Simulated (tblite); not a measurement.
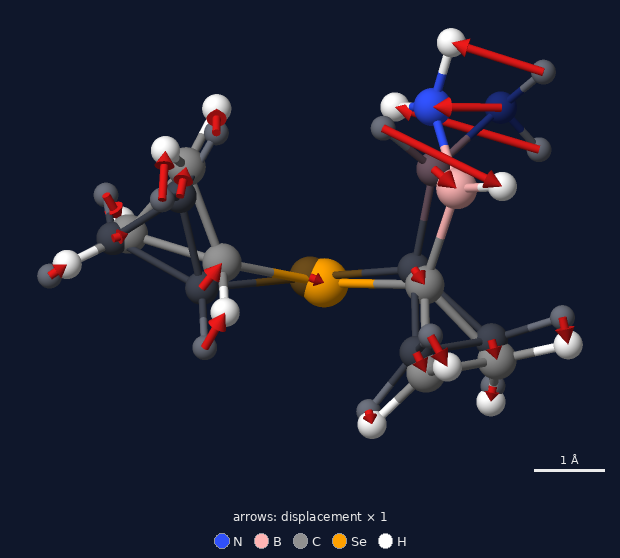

A relaxation of C$_{6}$H$_{12}$BNSe. The starting structure is drawn faded, the final one solid; red arrows show the displacements, at their true length. The two geometries are superimposed by the best rigid fit.

The picture is a ball-and-stick view, seen face on.

All numbers below come from GFN2-xTB geometry optimisation, gas phase (tblite). 

Atoms of which element are displaced furthest, and by how much?

Answer. Hydrogen: up to 2.16 Å, against 1.03 Å for nitrogen.

Describe the change and its energy.

Answer. An H atom moves most after the best rigid fit: 2.16 Å. Largest moves by element: H 2.16 Å, N 1.03 Å, C 0.52 Å, B 0.47 Å, Se 0.22 Å. Near-neighbour distances that change, for instance: B–N 1.523 → 1.376 Å, C–H 1.121 → 1.080 Å, H–N 1.045 → 1.010 Å, C–C 1.515 → 1.485 Å. Bond angles that change, for instance: B–N–H 107.9° → 125.1°, B–N–H 108.7° → 121.7°, Se–C–C 111.4° → 121.0°. Over 184 geometry steps the energy falls by 28.3 kcal/mol. Cost: 2.6 s on 1 thread of Arm Neoverse N1, with other jobs on the host.
